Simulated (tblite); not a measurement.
# CH8BNOSi (SMILES CB(N)O[SiH3]) at GFN1-xTB

Aim: the vertical singlet–triplet gap of CH8BNOSi at GFN1-xTB, from 2 runs. 

Program for the calculation: tblite 0.8.0.

35 further runs of the same task are left out: 35 set aside as unsound or not needed.

**1. Starting point**

CH8BNOSi: 13 atoms, total charge 0, spin state singlet. As SMILES, `CB(N)O[SiH3]`. Geometry: relaxed at PBE0-D4/def2-TZVP. This is one conformer, not always the lowest.

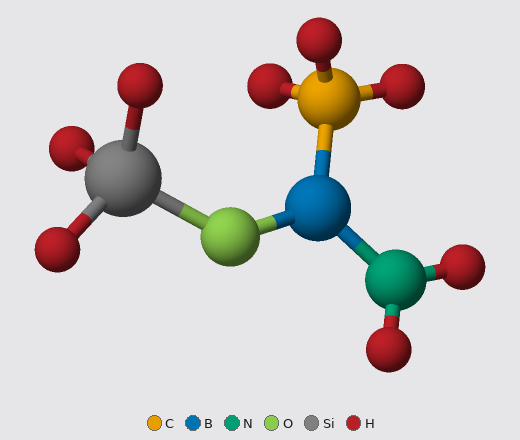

The structure, seen from a chosen angle (carbon amber, boron blue, nitrogen teal, oxygen green, silicon grey, hydrogen red).

**2. Energy and gradient at GFN1-xTB**

molecule.xyz reads:

```xyz
13

C      0.020900     1.329000    -0.696300
B     -0.273000    -0.219700    -0.669500
N     -0.791500    -0.898800    -1.780100
O     -0.029000    -0.975400     0.461500
Si     0.557700    -0.603600     1.944800
H      1.076000     1.528400    -0.480300
H     -0.215000     1.801000    -1.652200
H     -0.553800     1.846900     0.079000
H     -0.980200    -1.886200    -1.763300
H     -1.004100    -0.446600    -2.649700
H     -0.310500     0.391600     2.630500
H      0.588900    -1.856100     2.737700
H      1.933900    -0.045300     1.852500
```

job.py reads:

```python
# GFN1-xTB energy and gradient with ASE
import json
import numpy as np
from ase.io import read
from tblite.ase import TBLite
from ase.units import kJ, mol as mol_
from ase.units import Debye

molecule = read("molecule.xyz")
start = molecule.get_positions()

molecule.calc = TBLite(
    method="GFN1-xTB",
    charge=0,
    multiplicity=1,
    accuracy=0.1,
    spin_polarization=1.0,
)
print(f"Potential energy: {molecule.get_potential_energy() / (kJ / mol_):.6f} kJ/mol")
print(f"Dipole: {np.linalg.norm(molecule.get_dipole_moment()) / Debye:.4f} D")
print("Charges:", np.round(molecule.get_charges(), 4))
print("Forces (eV/angstrom):")
for a, F in zip(molecule, molecule.get_forces()):
    print(f"{a.symbol:<2} {F[0]:11.6f} {F[1]:11.6f} {F[2]:11.6f}")
json.dump(dict(energy=molecule.get_potential_energy(), forces=molecule.get_forces().tolist(), dipole=molecule.get_dipole_moment().tolist(), charges=molecule.get_charges().tolist(),
               symbols=molecule.get_chemical_symbols(), start=start.tolist(), final=molecule.positions.tolist()), open("results.json", "w"))
```

Started as:

```console
python job.py
```

The log of the run:

```text
------------------------------------------------------------
  cycle        total energy    energy error   density error
------------------------------------------------------------
      1     -17.63835802980  -1.7816137E+01   4.1518888E-01
      2     -17.78147736584  -1.4311934E-01   2.2285695E-01
      3     -17.78325927234  -1.7819065E-03   6.6229539E-02
      4     -17.78504411811  -1.7848458E-03   1.1915904E-02
      5     -17.78552272597  -4.7860787E-04   2.9372543E-03
      6     -17.78553075650  -8.0305262E-06   4.6199935E-04
      7     -17.78553125522  -4.9872549E-07   2.1856971E-04
      8     -17.78553145919  -2.0396882E-07   3.2462337E-05
      9     -17.78553146284  -3.6469032E-09   4.5929194E-06
     10     -17.78553146288  -3.9115378E-11   1.6401393E-06
------------------------------------------------------------

 total:                                   0.023 sec
Potential energy: -46695.906431 kJ/mol
Dipole: 2.5457 D
Charges: [-0.2044  0.4723 -0.4916 -0.4294  0.3537  0.0435  0.0262  0.0435  0.2179
  0.2049 -0.0816 -0.0735 -0.0816]
Forces (eV/angstrom):
C     0.043682    0.182673    0.019638
B    -0.383395    0.051063   -1.132876
N    -0.040767   -0.010883   -0.110565
O     0.571159    0.497105    1.367551
Si    0.144983   -0.345660    0.616457
H    -0.094476   -0.079688   -0.021520
H    -0.005719   -0.083381    0.030622
H     0.028795   -0.103127   -0.063029
H     0.043834    0.127535    0.051242
H     0.008673   -0.021858    0.038617
H     0.324195   -0.419136   -0.349777
H    -0.056093    0.446854   -0.411957
H    -0.584870   -0.241495   -0.034402
```

Wall time 1.4 s (1 thread of Intel Xeon at 2.50GHz (Skylake/Cascade Lake), shared host); peak memory 0.09 GiB.

**3. The triplet, same level**

script.py reads:

```python
import json
import numpy as np
from ase import Atoms
from ase.units import Bohr
from tblite.ase import TBLite
from ase.units import kcal, mol as mol_
from ase.units import Debye

mol = Atoms(["C", "B", "N", "O", "Si", "H", "H", "H", "H", "H", "H", "H", "H"], positions=Bohr * np.array([
    [0.039495, 2.511446, -1.315816],
    [-0.515895, -0.415173, -1.265172],
    [-1.495718, -1.698486, -3.363901],
    [-0.054802, -1.843239, 0.872109],
    [1.053900, -1.140639, 3.675139],
    [2.033345, 2.888257, -0.907635],
    [-0.406291, 3.403397, -3.122206],
    [-1.046530, 3.490135, 0.149288],
    [-1.852310, -3.564401, -3.332154],
    [-1.897474, -0.843952, -5.007207],
    [-0.586760, 0.740017, 4.970925],
    [1.112860, -3.507521, 5.173503],
    [3.654541, -0.085605, 3.500718],
]))
start = mol.get_positions()

mol.calc = TBLite(
    method="GFN1-xTB",
    charge=0,
    multiplicity=3,
    accuracy=0.1,
    spin_polarization=1.0,
)
print(f"Energy: {mol.get_potential_energy() / (kcal / mol_):.6f} kcal/mol")
print(f"Dipole: {np.linalg.norm(mol.get_dipole_moment()) / Debye:.4f} D")
print("Charges:", np.round(mol.get_charges(), 4))
print("Forces (eV/angstrom):")
for a, F in zip(mol, mol.get_forces()):
    print(f"{a.symbol:<2} {F[0]:11.6f} {F[1]:11.6f} {F[2]:11.6f}")
json.dump(dict(energy=mol.get_potential_energy(), forces=mol.get_forces().tolist(), dipole=mol.get_dipole_moment().tolist(), charges=mol.get_charges().tolist(),
               symbols=mol.get_chemical_symbols(), start=start.tolist(), final=mol.positions.tolist()), open("results.json", "w"))
```

Started as:

```console
python script.py
```

The log of the run:

```text
------------------------------------------------------------
  cycle        total energy    energy error   density error
------------------------------------------------------------
      1     -17.32387281625  -1.7501652E+01   4.5059103E-01
      2     -17.23162407302   9.2248743E-02   2.8359244E-01
      3     -17.27382015605  -4.2196083E-02   2.5435496E-01
      4     -17.43630602534  -1.6248587E-01   1.2351381E-01
      5     -17.47793765180  -4.1631626E-02   1.0437959E-01
      6     -17.52050960136  -4.2571950E-02   4.0457201E-02
      7     -17.45950185088   6.1007750E-02   9.0771232E-02
      8     -17.48457908620  -2.5077235E-02   9.9910530E-02
      9     -17.52345675346  -3.8877667E-02   5.9776799E-02
     10     -17.52780002362  -4.3432702E-03   5.0982677E-02
     11     -17.53195651862  -4.1564950E-03   1.4355562E-02
     12     -17.53353213607  -1.5756175E-03   7.5261990E-03
     13     -17.53373363374  -2.0149767E-04   2.6286840E-03
     14     -17.53367933766   5.4296086E-05   4.7414155E-03
     15     -17.53376938588  -9.0048229E-05   5.1191571E-04
     16     -17.53376854378   8.4210846E-07   8.1065817E-04
     17     -17.53376843190   1.1187166E-07   7.6682729E-04
     18     -17.53377008185  -1.6499452E-06   1.7646360E-04
     19     -17.53377016439  -8.2541810E-08   4.7264502E-05
     20     -17.53377012817   3.6226524E-08   1.0985230E-04
     21     -17.53377016119  -3.3028684E-08   4.4570435E-05
     22     -17.53377017060  -9.4050172E-09   3.5646413E-06
     23     -17.53377017060   9.5923269E-13   1.8270723E-06
------------------------------------------------------------

 total:                                   0.056 sec
Energy: -11002.606895 kcal/mol
Dipole: 2.5100 D
Charges: [-0.1323  0.2559 -0.3618 -0.4065  0.2937  0.0215  0.0175  0.0213  0.2255
  0.2096 -0.0514 -0.042  -0.0511]
Forces (eV/angstrom):
C     0.234547    1.061017    0.092928
B     0.920593    2.192167    1.397378
N    -1.828894   -2.276813   -3.995067
O     1.064595   -0.123347    3.137682
Si   -0.223667   -1.214544    0.049483
H     0.037269    0.036290   -0.044634
H    -0.047512   -0.199469   -0.025303
H    -0.041510    0.057766   -0.016904
H     0.048522    0.060800    0.115285
H    -0.011064    0.024997   -0.046399
H     0.282623   -0.075631   -0.259533
H    -0.051544    0.403240   -0.377228
H    -0.383958    0.053528   -0.027688
```

It took 0.46 s on 1 thread of Intel Xeon at 2.50GHz (Skylake/Cascade Lake), shared host.

**4. Outcome**

At GFN1-xTB:

```
                                        quantity         value
                           singlet: total energy  -17.78553 Eh
                          singlet: dipole moment        2.55 D
               singlet: largest force on an atom    1.563 eV/Å
                           triplet: total energy  -17.53377 Eh
                          triplet: dipole moment        2.51 D
               triplet: largest force on an atom    4.949 eV/Å
vertical energy of the triplet above the singlet      6.851 eV
```

**Reading.** At this shape the triplet lies 6.85 eV (661 kJ/mol) above the singlet. The largest force (singlet) is 1.56 eV/Å: the shape isn't a stationary point for this species at this level. Mulliken charges (triplet) run from -0.41 on O4 to +0.29 on Si5.
